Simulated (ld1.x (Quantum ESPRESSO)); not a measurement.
# Pseudopotential generation for phosphorus: PAW, LDA (PZ), part 2 of 2

Aim: build the potential from the settings below, then test how well it stands in for the atom: other configurations, scattering, ghost states and the plane-wave cutoff that it needs.

ld1.x (Quantum ESPRESSO) 7.5; LDA (PZ), non-relativistic. Step numbers count through all parts.

### 3 Transferability test

Contents of P.test.in:

```
 &input
   title='P', zed=15., rel=0, dft='PZ', iswitch=2,
   config='[Ne] 3s2 3p3 3d-2'
 /
 &test
   file_pseudo='P.UPF', nconf=10,
   configts(1)='2s2 2p6 3s2 3p3',
   configts(2)='2s2 2p6 3s2 3p2',
   configts(3)='2s2 2p6 3s2 3p1',
   configts(4)='2s2 2p6 3s2 3p0',
   configts(5)='2s2 2p5 3s2 3p3',
   configts(6)='2s1 2p6 3s2 3p3',
   configts(7)='2s2 2p6 3s0 3p5',
   configts(8)='2s2 2p6 3s1 3p3',
   configts(9)='2s2 2p6 3s2 3p3', lsdts(9)=1,
   configts(10)='2s2 2p6 3s2 3p2', lsdts(10)=1
 /
```

Launch:

```console
ld1.x < P.test.in > P.test.out
```

P.test.out, the pseudopotential blocks:

```text
     ---------------------- Testing the pseudopotential ----------------------

     P

     atomic number is 15.00   valence charge is 13.00
     dft =SLA  PZ   NOGX NOGC   lsd =0 sic =0 latt =0  beta=0.20 tr2=1.0E-14
     mesh =1147 r(mesh) = 101.18493 xmin = -7.00 dx = 0.01250

     n l     nl             e AE (Ry)        e PS (Ry)    De AE-PS (Ry)
     1 0     2S   1( 2.00)      -12.65800      -12.65800       -0.00000
     2 1     2P   1( 6.00)       -9.15262       -9.15262       -0.00000
     2 0     3S   1( 2.00)       -1.02496       -1.02496        0.00000
     3 1     3P   1( 3.00)       -0.41257       -0.41257        0.00000

     eps = 4.0E-15  iter =  1

     Etot =    -679.879536 Ry,    -339.939768 Ha,   -9250.232328 eV
     Etotps =  -266.536351 Ry,    -133.268176 Ha,   -3626.411802 eV

     Ekin =     256.604263 Ry,     128.302132 Ha,    3491.278861 eV
     Encl =    -653.914339 Ry,    -326.957169 Ha,   -8896.957822 eV
     Ehrt =     174.329373 Ry,      87.164687 Ha,    2371.871958 eV
     Ecxc =     -43.555649 Ry,     -21.777825 Ha,    -592.604799 eV

     ---------------------- End of pseudopotential test ----------------------

     ---------------------- Testing the pseudopotential ----------------------

     P

     atomic number is 15.00   valence charge is 13.00
     dft =SLA  PZ   NOGX NOGC   lsd =0 sic =0 latt =0  beta=0.20 tr2=1.0E-14
     mesh =1147 r(mesh) = 101.18493 xmin = -7.00 dx = 0.01250

     n l     nl             e AE (Ry)        e PS (Ry)    De AE-PS (Ry)
     1 0     2S   1( 2.00)      -13.43878      -13.43881        0.00003
     2 1     2P   1( 6.00)       -9.93511       -9.93516        0.00005
     2 0     3S   1( 2.00)       -1.70830       -1.70830        0.00001
     3 1     3P   1( 2.00)       -1.05237       -1.05238        0.00001

     eps = 2.3E-16  iter = 11

     Etot =    -679.156830 Ry,    -339.578415 Ha,   -9240.399413 eV
     Etotps =  -265.813643 Ry,    -132.906821 Ha,   -3616.578854 eV
     dEtot_ae =       0.722706 Ry
     dEtot_ps =       0.722708 Ry,   Delta E=      -0.000002 Ry

     Ekin =     255.917600 Ry,     127.958800 Ha,    3481.936335 eV
     Encl =    -643.680367 Ry,    -321.840183 Ha,   -8757.717542 eV
     Ehrt =     164.946821 Ry,      82.473411 Ha,    2244.215834 eV
     Ecxc =     -42.997698 Ry,     -21.498849 Ha,    -585.013481 eV

     ---------------------- End of pseudopotential test ----------------------

     ---------------------- Testing the pseudopotential ----------------------

     P

     atomic number is 15.00   valence charge is 13.00
     dft =SLA  PZ   NOGX NOGC   lsd =0 sic =0 latt =0  beta=0.20 tr2=1.0E-14
     mesh =1147 r(mesh) = 101.18493 xmin = -7.00 dx = 0.01250

     n l     nl             e AE (Ry)        e PS (Ry)    De AE-PS (Ry)
     1 0     2S   1( 2.00)      -14.38658      -14.38676        0.00018
     2 1     2P   1( 6.00)      -10.88633      -10.88655        0.00022
     2 0     3S   1( 2.00)       -2.49318       -2.49320        0.00002
     3 1     3P   1( 1.00)       -1.79382       -1.79386        0.00003

     eps = 2.8E-15  iter = 17

     Etot =    -677.741116 Ry,    -338.870558 Ha,   -9221.137637 eV
     Etotps =  -264.397912 Ry,    -132.198956 Ha,   -3597.316852 eV
     dEtot_ae =       2.138420 Ry
     dEtot_ps =       2.138439 Ry,   Delta E=      -0.000019 Ry

     Ekin =     254.529414 Ry,     127.264707 Ha,    3463.049097 eV
     Encl =    -631.060306 Ry,    -315.530153 Ha,   -8586.012860 eV
     Ehrt =     154.466989 Ry,      77.233494 Ha,    2101.630450 eV
     Ecxc =     -42.334009 Ry,     -21.167005 Ha,    -575.983538 eV

     ---------------------- End of pseudopotential test ----------------------

     ---------------------- Testing the pseudopotential ----------------------

     P

     atomic number is 15.00   valence charge is 13.00
     dft =SLA  PZ   NOGX NOGC   lsd =0 sic =0 latt =0  beta=0.20 tr2=1.0E-14
     mesh =1147 r(mesh) = 101.18493 xmin = -7.00 dx = 0.01250

     n l     nl             e AE (Ry)        e PS (Ry)    De AE-PS (Ry)
     1 0     2S   1( 2.00)      -15.47948      -15.48004        0.00056
     2 1     2P   1( 6.00)      -11.98463      -11.98530        0.00068
     2 0     3S   1( 2.00)       -3.35424       -3.35430        0.00006
     3 1     3P   1( 0.00)       -2.61336       -2.61348        0.00012

     eps = 9.0E-15  iter =  8

     Etot =    -675.543139 Ry,    -337.771570 Ha,   -9191.232644 eV
     Etotps =  -262.199865 Ry,    -131.099933 Ha,   -3567.410906 eV
     dEtot_ae =       4.336397 Ry
     dEtot_ps =       4.336486 Ry,   Delta E=      -0.000089 Ry

     Ekin =     252.343356 Ry,     126.171678 Ha,    3433.306269 eV
     Encl =    -616.281163 Ry,    -308.140582 Ha,   -8384.932382 eV
     Ehrt =     143.341296 Ry,      71.670648 Ha,    1950.257689 eV
     Ecxc =     -41.603355 Ry,     -20.801678 Ha,    -566.042482 eV

     ---------------------- End of pseudopotential test ----------------------

     ---------------------- Testing the pseudopotential ----------------------

     P

     atomic number is 15.00   valence charge is 13.00
     dft =SLA  PZ   NOGX NOGC   lsd =0 sic =0 latt =0  beta=0.20 tr2=1.0E-14
     mesh =1147 r(mesh) = 101.18493 xmin = -7.00 dx = 0.01250

     n l     nl             e AE (Ry)        e PS (Ry)    De AE-PS (Ry)
     1 0     2S   1( 2.00)      -14.92656      -14.92464       -0.00193
     2 1     2P   1( 5.00)      -11.53489      -11.53032       -0.00457
     2 0     3S   1( 2.00)       -1.93582       -1.93537       -0.00045
     3 1     3P   1( 3.00)       -1.22682       -1.22713        0.00031

     eps = 4.4E-15  iter = 14

     Etot =    -669.563051 Ry,    -334.781526 Ha,   -9109.869402 eV
     Etotps =  -256.221707 Ry,    -128.110853 Ha,   -3486.073915 eV
     dEtot_ae =      10.316485 Ry
     dEtot_ps =      10.314644 Ry,   Delta E=       0.001840 Ry

     Ekin =     246.150791 Ry,     123.075396 Ha,    3349.052130 eV
     Encl =    -612.919046 Ry,    -306.459523 Ha,   -8339.188452 eV
     Ehrt =     151.793278 Ry,      75.896639 Ha,    2065.252760 eV
     Ecxc =     -41.246730 Ry,     -20.623365 Ha,    -561.190353 eV

     ---------------------- End of pseudopotential test ----------------------

     ---------------------- Testing the pseudopotential ----------------------

     P

     atomic number is 15.00   valence charge is 13.00
     dft =SLA  PZ   NOGX NOGC   lsd =0 sic =0 latt =0  beta=0.20 tr2=1.0E-14
     mesh =1147 r(mesh) = 101.18493 xmin = -7.00 dx = 0.01250

     n l     nl             e AE (Ry)        e PS (Ry)    De AE-PS (Ry)
     1 0     2S   1( 1.00)      -14.84048      -14.84074        0.00026
     2 1     2P   1( 6.00)      -11.40888      -11.40812       -0.00076
     2 0     3S   1( 2.00)       -1.93413       -1.93384       -0.00029
     3 1     3P   1( 3.00)       -1.22344       -1.22372        0.00028

     eps = 8.4E-15  iter = 16

     Etot =    -666.151270 Ry,    -333.075635 Ha,   -9063.449751 eV
     Etotps =  -252.808174 Ry,    -126.404087 Ha,   -3439.630433 eV
     dEtot_ae =      13.728266 Ry
     dEtot_ps =      13.728177 Ry,   Delta E=       0.000089 Ry

     Ekin =     242.315418 Ry,     121.157709 Ha,    3296.869211 eV
     Encl =    -606.501436 Ry,    -303.250718 Ha,   -8251.872422 eV
     Ehrt =     152.643195 Ry,      76.321597 Ha,    2076.816462 eV
     Ecxc =     -41.265350 Ry,     -20.632675 Ha,    -561.443685 eV

     ---------------------- End of pseudopotential test ----------------------

     ---------------------- Testing the pseudopotential ----------------------

     P

     atomic number is 15.00   valence charge is 13.00
     dft =SLA  PZ   NOGX NOGC   lsd =0 sic =0 latt =0  beta=0.20 tr2=1.0E-14
     mesh =1147 r(mesh) = 101.18493 xmin = -7.00 dx = 0.01250

     n l     nl             e AE (Ry)        e PS (Ry)    De AE-PS (Ry)
     1 0     2S   1( 2.00)      -12.86570      -12.86584        0.00014
     2 1     2P   1( 6.00)       -9.35768       -9.35785        0.00017
     2 0     3S   1( 0.00)       -1.12283       -1.12282       -0.00000
     3 1     3P   1( 5.00)       -0.48985       -0.48985        0.00000

     eps = 2.6E-15  iter = 15

     Etot =    -678.633411 Ry,    -339.316706 Ha,   -9233.277937 eV
     Etotps =  -265.290235 Ry,    -132.645117 Ha,   -3609.457523 eV
     dEtot_ae =       1.246125 Ry
     dEtot_ps =       1.246117 Ry,   Delta E=       0.000008 Ry

     Ekin =     255.327367 Ry,     127.663684 Ha,    3473.905807 eV
     Encl =    -649.463843 Ry,    -324.731921 Ha,   -8836.405736 eV
     Ehrt =     172.225689 Ry,      86.112844 Ha,    2343.249868 eV
     Ecxc =     -43.379448 Ry,     -21.689724 Ha,    -590.207461 eV

     ---------------------- End of pseudopotential test ----------------------

     ---------------------- Testing the pseudopotential ----------------------

     P

     atomic number is 15.00   valence charge is 13.00
     dft =SLA  PZ   NOGX NOGC   lsd =0 sic =0 latt =0  beta=0.20 tr2=1.0E-14
     mesh =1147 r(mesh) = 101.18493 xmin = -7.00 dx = 0.01250

     n l     nl             e AE (Ry)        e PS (Ry)    De AE-PS (Ry)
     1 0     2S   1( 2.00)      -13.54220      -13.54226        0.00006
     2 1     2P   1( 6.00)      -10.03709      -10.03718        0.00009
     2 0     3S   1( 1.00)       -1.75821       -1.75820       -0.00000
     3 1     3P   1( 3.00)       -1.09480       -1.09480        0.00000

     eps = 2.0E-15  iter =  9

     Etot =    -678.497120 Ry,    -339.248560 Ha,   -9231.423604 eV
     Etotps =  -265.153935 Ry,    -132.576968 Ha,   -3607.603076 eV
     dEtot_ae =       1.382416 Ry
     dEtot_ps =       1.382416 Ry,   Delta E=      -0.000000 Ry

     Ekin =     255.242267 Ry,     127.621133 Ha,    3472.747951 eV
     Encl =    -641.412581 Ry,    -320.706290 Ha,   -8726.862740 eV
     Ehrt =     163.921084 Ry,      81.960542 Ha,    2230.259960 eV
     Ecxc =     -42.904705 Ry,     -21.452352 Ha,    -583.748247 eV

     ---------------------- End of pseudopotential test ----------------------

     ---------------------- Testing the pseudopotential ----------------------

     P

     atomic number is 15.00   valence charge is 13.00
     dft =SLA  PZ   NOGX NOGC   lsd =1 sic =0 latt =0  beta=0.20 tr2=1.0E-14
     mesh =1147 r(mesh) = 101.18493 xmin = -7.00 dx = 0.01250

     n l     nl             e AE (Ry)        e PS (Ry)    De AE-PS (Ry)
     1 0     2S   1( 1.00)      -12.63973      -12.63979        0.00006
     2 1     2P   1( 3.00)       -9.13742       -9.13742       -0.00001
     2 0     3S   1( 1.00)       -1.07755       -1.07756        0.00001
     3 1     3P   1( 3.00)       -0.46019       -0.46019        0.00000
     1 0     2S   2( 1.00)      -12.61156      -12.61156       -0.00000
     2 1     2P   2( 3.00)       -9.10220       -9.10227        0.00007
     2 0     3S   2( 1.00)       -0.90644       -0.90643       -0.00001
     3 1     3P   2( 0.00)       -0.30755       -0.30755        0.00000

     eps = 2.1E-15  iter =  9

     Etot =    -679.990518 Ry,    -339.995259 Ha,   -9251.742310 eV
     Etotps =  -266.647331 Ry,    -133.323665 Ha,   -3627.921756 eV
     dEtot_ae =      -0.110982 Ry
     dEtot_ps =      -0.110980 Ry,   Delta E=      -0.000002 Ry

     Ekin =     256.746868 Ry,     128.373434 Ha,    3493.219090 eV
     Encl =    -654.376941 Ry,    -327.188471 Ha,   -8903.251849 eV
     Ehrt =     174.682407 Ry,      87.341204 Ha,    2376.675230 eV
     Ecxc =     -43.699665 Ry,     -21.849832 Ha,    -594.564227 eV

     ---------------------- End of pseudopotential test ----------------------

     ---------------------- Testing the pseudopotential ----------------------

     P

     atomic number is 15.00   valence charge is 13.00
     dft =SLA  PZ   NOGX NOGC   lsd =1 sic =0 latt =0  beta=0.20 tr2=1.0E-14
     mesh =1147 r(mesh) = 101.18493 xmin = -7.00 dx = 0.01250

     n l     nl             e AE (Ry)        e PS (Ry)    De AE-PS (Ry)
     1 0     2S   1( 1.00)      -13.43622      -13.43630        0.00008
     2 1     2P   1( 3.00)       -9.93514       -9.93519        0.00004
     2 0     3S   1( 1.00)       -1.76018       -1.76020        0.00001
     3 1     3P   1( 2.00)       -1.10046       -1.10046        0.00001
     1 0     2S   2( 1.00)      -13.41339      -13.41342        0.00003
     2 1     2P   2( 3.00)       -9.90660       -9.90670        0.00010
     2 0     3S   2( 1.00)       -1.62339       -1.62339        0.00000
     3 1     3P   2( 0.00)       -0.97373       -0.97374        0.00001

     eps = 4.7E-15  iter = 11

     Etot =    -679.218749 Ry,    -339.609374 Ha,   -9241.241859 eV
     Etotps =  -265.875561 Ry,    -132.937781 Ha,   -3617.421295 eV
     dEtot_ae =       0.660787 Ry
     dEtot_ps =       0.660790 Ry,   Delta E=      -0.000003 Ry

     Ekin =     255.997195 Ry,     127.998598 Ha,    3483.019281 eV
     Encl =    -643.888513 Ry,    -321.944257 Ha,   -8760.549519 eV
     Ehrt =     165.089545 Ry,      82.544773 Ha,    2246.157693 eV
     Ecxc =     -43.073789 Ry,     -21.536894 Ha,    -586.048749 eV

     ---------------------- End of pseudopotential test ----------------------
```

The tests as a table, with energies relative to 2s2 2p6 3s2 3p3. Spin-polarised rows fill open shells by Hund's rule and count from the unpolarised reference.

| valence configuration | charge | ΔE all-electron (eV) | error AE − PS (meV) |
| --- | --- | --- | --- |
| 2s2 2p6 3s2 3p2 | +1 | 9.833 | 0.0 |
| 2s2 2p6 3s2 3p1 | +2 | 29.095 | -0.3 |
| 2s2 2p6 3s2 3p0 | +3 | 59.000 | -1.2 |
| 2s2 2p5 3s2 3p3 | +1 | 140.363 | +25 |
| 2s1 2p6 3s2 3p3 | +1 | 186.783 | +1.2 |
| 2s2 2p6 3s0 3p5 | 0 | 16.954 | +0.1 |
| 2s2 2p6 3s1 3p3 | +1 | 18.809 | 0.0 |
| 2s2 2p6 3s2 3p3 (spin-polarised) | 0 | -1.510 | 0.0 |
| 2s2 2p6 3s2 3p2 (spin-polarised) | +1 | 8.990 | 0.0 |

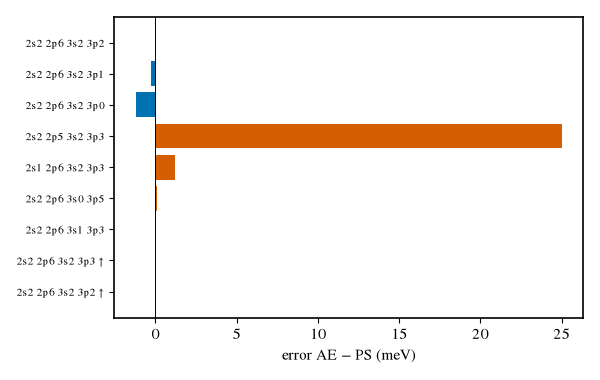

Error of the potential in each test configuration; ↑ marks spin-polarised tests.

### 4 Logarithmic derivatives

Taken from the files of the generation run. The phase is arctan(r·u′/u) with u = r·R, unwrapped, with energies in Ry. A pole is an energy at which the radial function vanishes at the test radius. The pseudo phase is shifted by a multiple of π to meet the all-electron one at the reference energy. Levels narrower than the energy grid can be missing from the poles. Left out: s, where the overlap operator is not positive , so their phases aren't trusted. The last column is the largest difference on the grid between −1 and +1 Ry.

| channel | radius (bohr) | reference (Ry) | poles AE | poles PS | window around the reference with phases within 0.05 rad (Ry) | largest difference near zero (rad) |
| --- | --- | --- | --- | --- | --- | --- |
| p | 1.05 | -0.41 | -8.22 | -8.22 | the whole range | 0.000 |
| d | 1.05 | 0.05 | none | none | the whole range | 0.000 |

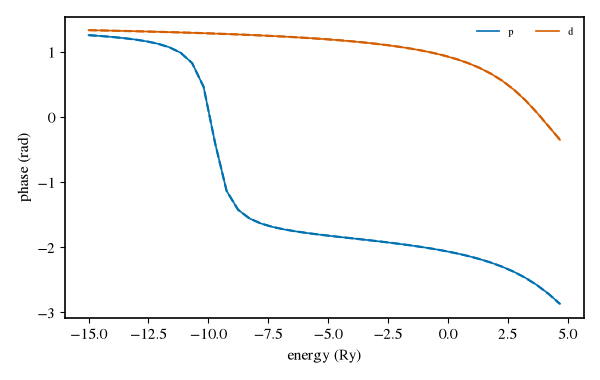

Phases by channel: all-electron solid, pseudo dashed.

### 5 Cutoff and ghost test in a Bessel basis

This step uses the generator's waves and projectors in a separate script. Basis: spherical Bessel functions vanishing at 20 bohr, q² up to the cutoff; potential fixed at the reference.

No cutoffs are read. The overlap operator is not positive in s (lowest eigenvalue -0.040), so the test is not defined there. The ghost test is not conclusive.

### 6 What came out

This closing draws on all 2 parts.

| quantity | value |
| --- | --- |
| cutoffs | not determined |
| bound ghosts | not determined |
| largest test error (AE − PS), unpolarised tests | +25 meV, for 2s2 2p5 3s2 3p3 |
| largest phase difference near zero energy, channels read | 0.000 rad |
| lowest eigenvalue of the overlap (Bessel basis) | -0.040 (s) |

What this shows: The overlap operator is not positive definite in s, so a plane-wave run would break down once the basis is large enough. By total energies transferability is fair: the largest error is 25 meV on 140.4 eV, for 2s2 2p5 3s2 3p3. That test lies far up in energy; among those under 40 eV, nearer to bonding, the largest error is 0.3 meV. No cutoffs are read. Ghosts could not be judged. Near zero energy the phases of the channels with partial waves that could be evaluated agree within 0.001 rad. All of this concerns the isolated atom, not yet a solid.

Timing: the calculation behind this took 1.1 s of wall time on one thread (processor not recorded).
